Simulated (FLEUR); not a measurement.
# Collinear magnetic orders of 1 ML V on Ta(001), 1 substrate layers with FLEUR

A self-consistent run ends on one state, which hangs on the start. Several orders of 1 ML V on Ta(001), 1 substrate layers are started in FLEUR and their energies compared.

Main program and level: FLEUR MaX-R8.1; PBE; all-electron FLAPW film, Dirac cores, scalar-relativistic bands.

## 1. The structure

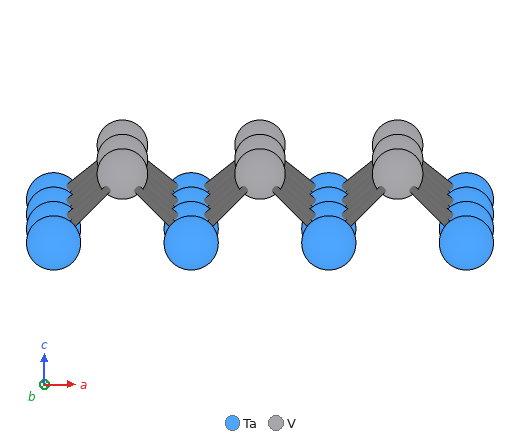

The starting structure, seen nearly edge on (tantalum blue, vanadium grey). 3×3×1 cells are drawn. Some periodic images of atoms are drawn too.

The cell holds 2 atoms: 1 Ta and 1 V. Cell: a = 3.303 Å, b = 3.303 Å, c = 15.490 Å, α = 90.0°, β = 90.0°, γ = 90.0°. Pseudomorphic film on a typed substrate lattice, hard-sphere layer spacings, unrelaxed. Vacuum lies along c.

## 2. Start 1: ferro +

The parallel start is the test of whether parallel moments hold.

inpgen writes inp.xml from crystal.txt; cutoffs, mixing, functional, smearing and local orbitals are then set in the file. The k list default-1 (kpts.xml, not shown) is a Γ-centred 8×8×1 mesh; where the ranks do not divide the number of points, some are split in two of half the weight.

inp.xml

```
<?xml version="1.0" encoding="UTF-8" standalone="no"?>
<fleurInput fleurInputVersion="0.39">
   <comment>
      TaV
   </comment>
   <calculationSetup>
      <cutoffs Kmax="3.6" Gmax="10.8" GmaxXC="10.8" numbands="0"/>
      <scfLoop itmax="120" minDistance="0.00002" maxIterBroyd="15" imix="Anderson" alpha="0.03" precondParam="0.0" spinf="2.0" sdNocoIR="T"/>
      <coreElectrons ctail="T" frcor="F" kcrel="0" coretail_lmax="0"/>
      <xcFunctional name="pbe" relativisticCorrections="F"/>
      <magnetism jspins="2"/>
      <soc l_soc="F" theta="0.0" phi="0.0" spav="F"/>
      <expertModes spex="0" secvar="F"/>
      <geometryOptimization l_f="F" forcealpha="1.0" forcemix="BFGS" epsdisp="0.00001" epsforce="0.00001"/>
      <ldaU l_linMix="F" mixParam="0.05" spinf="1.0"/>
   </calculationSetup>
   <cell>
      <bzIntegration valenceElectrons="40.0" mode="hist" fermiSmearingEnergy="0.00110248">
         <kPointListSelection listName="default-1"/>
         <xi:include xmlns:xi="http://www.w3.org/2001/XInclude" href="kpts.xml"> </xi:include>
      </bzIntegration>
      <xi:include xmlns:xi="http://www.w3.org/2001/XInclude" href="sym.xml"> </xi:include>
      <filmLattice scale="1.0" dVac="8.6" dTilda="11.1">
         <bravaisMatrixFilm>
            <row-1>    6.2409339100589758     0.0000000000000000</row-1>
            <row-2>    0.0000000000000000     6.2409339100589758</row-2>
         </bravaisMatrixFilm>
         <vacuumEnergyParameters vacuum="1" spinUp="-.25" spinDown="-.25"/>
         <vacuumEnergyParameters vacuum="2" spinUp="-.25" spinDown="-.25"/>
      </filmLattice>
   </cell>
   <atomSpecies>
      <species name="Tantalum (Ta)" element="Ta" atomicNumber="73">
         <mtSphere radius="2.49" gridPoints="823" logIncrement="0.016"/>
         <atomicCutoffs lmax="10" lnonsphr="8"/>
         <electronConfig flipSpins="F">
            <coreConfig>(1s1/2) (2s1/2) (2p1/2) (2p3/2) (3s1/2) (3p1/2) (3p3/2) (4s1/2) (3d3/2) (3d5/2) (4p1/2) (4p3/2) (4d3/2) (4d5/2)</coreConfig>
            <valenceConfig>(5s1/2) (5p1/2) (5p3/2) (6s1/2) (4f5/2) (4f7/2) (5d3/2) (5d5/2)</valenceConfig>
            <stateOccupation state="(5d3/2)" spinUp="0.600000" spinDown="0.600000"/>
            <stateOccupation state="(5d5/2)" spinUp="0.900000" spinDown="0.900000"/>
         </electronConfig>
         <energyParameters s="6" p="6" d="5" f="5"/>
         <lo type="SCLO" l="0" n="5" eDeriv="0"/>
         <lo type="SCLO" l="1" n="5" eDeriv="0"/>
         <lo type="SCLO" l="3" n="4" eDeriv="0"/>
      </species>
      <species name="Vanadium (1.501" element="V" atomicNumber="23">
         <mtSphere radius="2.49" gridPoints="823" logIncrement="0.015"/>
         <atomicCutoffs lmax="10" lnonsphr="8"/>
         <electronConfig flipSpins="F">
            <coreConfig>(1s1/2) (2s1/2) (2p1/2) (2p3/2)</coreConfig>
            <valenceConfig>(3s1/2) (3p1/2) (3p3/2) (4s1/2) (3d3/2) (3d5/2)</valenceConfig>
            <stateOccupation state="(3d3/2)" spinUp="0.6" spinDown="0.6"/>
            <stateOccupation state="(3d5/2)" spinUp="1.6505" spinDown="0.1495"/>
         </electronConfig>
         <energyParameters s="4" p="4" d="3" f="4"/>
         <lo type="SCLO" l="0" n="3" eDeriv="0"/>
         <lo type="SCLO" l="1" n="3" eDeriv="0"/>
      </species>
   </atomSpecies>
   <atomGroups>
      <atomGroup species="Tantalum (Ta)">
         <filmPos label="                   1">.0000000000 .0000000000 -1.4077308190</filmPos>
         <force calculate="T" relaxXYZ="TTT"/>
      </atomGroup>
      <atomGroup species="Vanadium (1.501">
         <filmPos label="                   2">1.000/2.000 1.000/2.000 1.4077308190</filmPos>
         <force calculate="T" relaxXYZ="TTT"/>
      </atomGroup>
   </atomGroups>
   <output dos="F" band="F" slice="F">
      <bandDOS minEnergy="-.5*Htr" maxEnergy="0.5*Htr" sigma="0.015" storeEVData="T"/>
      <plotting iplot="0" polar="F">
         <plot TwoD="T" vec1="  1.0  0.0  0.0" vec2="  0.0  1.0  0.0" vec3="  0.0  0.0  1.0" zero="  0.0  0.0 -0.5" file="plot"/>
      </plotting>
      <moessbauerParams electricFieldGradient="F" isomerShift="F" coreHyperfine="F" valenceHyperfine="F"/>
   </output>
</fleurInput>
```

crystal.txt

```
TaV
&input film=T cartesian=F /
3.30256000000  0.00000000000  0.00000000000
0.00000000000  3.30256000000  0.00000000000
0.00000000000  0.00000000000  1.00000000000
1.8897261246
1.0 1.0 1.0

2
73 0.00000000000  0.00000000000  -1.40773081900
23 0.50000000000  0.50000000000  1.40773081900 : 1.501

&kpt div1=8 div2=8 div3=1 gamma=T /
```

Started as:

```sh
$ OMP_NUM_THREADS=1 inpgen -f crystal.txt > inpgen.log  # inp.xml is then edited as shown
$ OMP_NUM_THREADS=1 mpirun -n 4 fleur_MPI > fleur.log
```

Output:

```text
Welcome to FLEUR        (www.flapw.de)
      MaX-Release 8.1          (www.max-centre.eu)

 ========== k-point set info ==========
 Selected k-point list: default-1
 k-point list type: mesh
 0 x 0 x 0
 Number of k points: 16

 ------------Calculation Setup---------------------------
 Number of MPI-tasks      :            4
 Number of PE/node        :            4
 Number of OMP-threads    :            1
 k-points in parallel     :            4
 pe's per k-point         :            1
 No of k-point loops      :            4
 Eigenvalue solver        :       lapack
 Number of basis functions:          395
 Approximate size of matrices (H+S) per k-point:         0.005 GB
 --------------------------------------------------------
 Iteration:     1   Distance:      14.78193535 me/bohr^3
 Iteration:     2   Distance:      12.03868537 me/bohr^3
 Iteration:     3   Distance:      10.91350204 me/bohr^3
 Iteration:     4   Distance:       5.92733245 me/bohr^3
 Iteration:     5   Distance:       5.09281154 me/bohr^3
 Iteration:     6   Distance:       4.59552053 me/bohr^3
 Iteration:     7   Distance:       2.87959990 me/bohr^3
 Iteration:     8   Distance:       2.27556832 me/bohr^3
 Iteration:     9   Distance:       1.84471454 me/bohr^3
 Iteration:    10   Distance:       2.62505088 me/bohr^3
[... 23 iterations left out ...]
 Iteration:    34   Distance:       0.00136330 me/bohr^3
 Iteration:    35   Distance:       0.00152502 me/bohr^3
 Iteration:    36   Distance:       0.00104460 me/bohr^3
 Iteration:    37   Distance:       0.00085489 me/bohr^3
 Iteration:    38   Distance:       0.00070582 me/bohr^3
 Iteration:    39   Distance:       0.00024987 me/bohr^3
 Iteration:    40   Distance:       0.00008608 me/bohr^3
 Iteration:    41   Distance:       0.00007301 me/bohr^3
 Iteration:    42   Distance:       0.00002644 me/bohr^3
 Iteration:    43   Distance:       0.00000485 me/bohr^3

 ********************************************************************
 Run finished successfully
 Stop message:
   all done
 ********************************************************************

--- out.xml (last complete iteration) ---
<iteration numberForCurrentRun="   43" overallNumber="   43">
         [... left out ...]
         <bandgap value="0.0298103625" units="eV"/>
         <sumValenceSingleParticleEnergies value="-41.5464579679" units="Htr"/>
         <FermiEnergy value="-0.1245548781" units="Htr"/>
         <valenceDensity>
            <mtCharges spin="1">
               <mtCharge atomType="1" total="12.0945821" s="1.1678009" p="3.0219343" d="0.9025032" f="7.0002447"/>
               <mtCharge atomType="2" total="6.7998972" s="1.1824016" p="3.1012514" d="2.5084327" f="0.0062307"/>
            </mtCharges>
            <mtCharges spin="2">
               <mtCharge atomType="1" total="12.4353417" s="1.1906556" p="3.0212626" d="1.2278169" f="6.9949988"/>
               <mtCharge atomType="2" total="4.8271029" s="1.1594942" p="3.0874286" d="0.5715346" f="0.0069959"/>
            </mtCharges>
            <spinDependentCharge spin="1" total="20.8080355" interstitial="1.7857889" mtSpheres="18.8944793" vacuum1="0.0771821" vacuum2="0.0505852"/>
            <spinDependentCharge spin="2" total="19.1919647" interstitial="1.7453119" mtSpheres="17.2624446" vacuum1="0.0315203" vacuum2="0.1526879"/>
            <totalCharge value="40.0000001517"/>
         </valenceDensity>
         [... left out ...]
         <allElectronCharges>
            <spinDependentCharge spin="1" total="48.8080355" interstitial="1.7857899" mtSpheres="46.8944783" vacuum1="0.0771821" vacuum2="0.0505852"/>
            <spinDependentCharge spin="2" total="47.1919647" interstitial="1.7453129" mtSpheres="45.2624436" vacuum1="0.0315203" vacuum2="0.1526879"/>
            <totalCharge value="96.0000001475"/>
         </allElectronCharges>
         <magneticMomentsInMTSpheres units="muBohr">
            <globalMagMoment atomType="1" vec="0.00000   0.00000  -0.34076"/>
            <localMagMoment atomType="1" vec="0.00000   0.00000  -0.34076"/>
            <globalMagMoment atomType="2" vec="0.00000   0.00000   1.97279"/>
            <localMagMoment atomType="2" vec="0.00000   0.00000   1.97279"/>
         </magneticMomentsInMTSpheres>
         <moessbauerParams unitsHFF="kG" unitsIS="e/bohr^3" unitsEFG="Htr/bohr^2">
         </moessbauerParams>
         <totalEnergy value="   -16575.2974106860" units="Htr">
            <sumOfEigenvalues value="   -10160.9015721558">
               <coreElectrons value="-10119.3551141879"/>
               <valenceElectrons value="-41.5464579679"/>
            </sumOfEigenvalues>
            <densityCoulombPotentialIntegral value="-28189.3777838936"/>
            <densityEffectivePotentialIntegral value="-28663.5610255149"/>
            <chargeDenXCDenIntegral value="-362.8776627573"/>
            <FockExchangeEnergyValence value="0.0000000000"/>
            <FockExchangeEnergyCore value="0.0000000000"/>
            <atomTypeDependentContributions atomType="1">
               <electronNucleiInteractionDifferentMTs value="19461.4321461086"/>
               <MadelungTerm value="-27.7003002265"/>
            </atomTypeDependentContributions>
            <atomTypeDependentContributions atomType="2">
               <electronNucleiInteractionDifferentMTs value="1126.6352448017"/>
               <MadelungTerm value="-4.6226182042"/>
            </atomTypeDependentContributions>
            <tkbTimesEntropy value="0.0001875423"/>
            <freeEnergy value="-16575.2975982283"/>
            <extrapolationTo0K value="-16575.2975044572"/>
         </totalEnergy>
         <densityConvergence units="me/bohr^3">
            <chargeDensity spin="1" distance="0.0000034520"/>
            <chargeDensity spin="2" distance="0.0000023412"/>
            <overallChargeDensity distance="0.0000033605"/>
            <spinDensity distance="0.0000048479"/>
         </densityConvergence>
      </iteration>
```

It took 49 s on 4 MPI ranks of Intel Xeon 6975P-C (Granite Rapids), shared host; peak memory 0.38 GiB.

Spin moment in the muffin-tin sphere by atom:

```csv
atom,spin moment in the muffin-tin sphere (μB)
Ta1,-0.34
V2,1.97
```

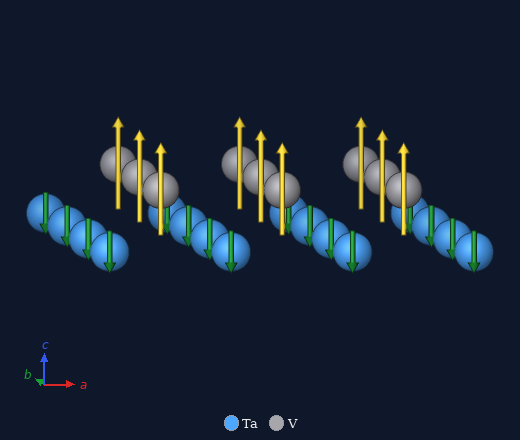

Spin moment in the muffin-tin sphere as arrows, the longest 1.97 μB. Up and down stand for the sign. Arrows give size and sign along the axis of quantisation, drawn up and down the page. Each arrow also spans its atom, so small moments look longer than they are. The two directions have two colours. 3×3×1 cells are drawn. Some periodic images of atoms are drawn too.

This step gave:

* free energy: -451036.8251 eV
* program's band gap on this mesh (in a metal only a level spacing): 0.02981 eV
* magnetization: 1.616 μB
* final state: ferromagnetic, with opposed induced moments

After 43 cycles the largest moment stands at 1.97 μB.

(Continued in part 2 of 4.)

[Logs and program files are shortened in this print: banners, set-up blocks, solver, clock and traceback lines can be left out without a mark of their own.]

[Logs are printed without paths, hosts, clocks, repeated set-up lines and the standing remarks that a program may print on its own settings, such as how far it seeks lower states.]

[Hosts, paths, dates, database ids (printed as entryN), source tags and the programs' standing remarks are cut or masked in the printed files.]

[Where a cell is said to come from a database of computed structures, the database is the Materials Project.]
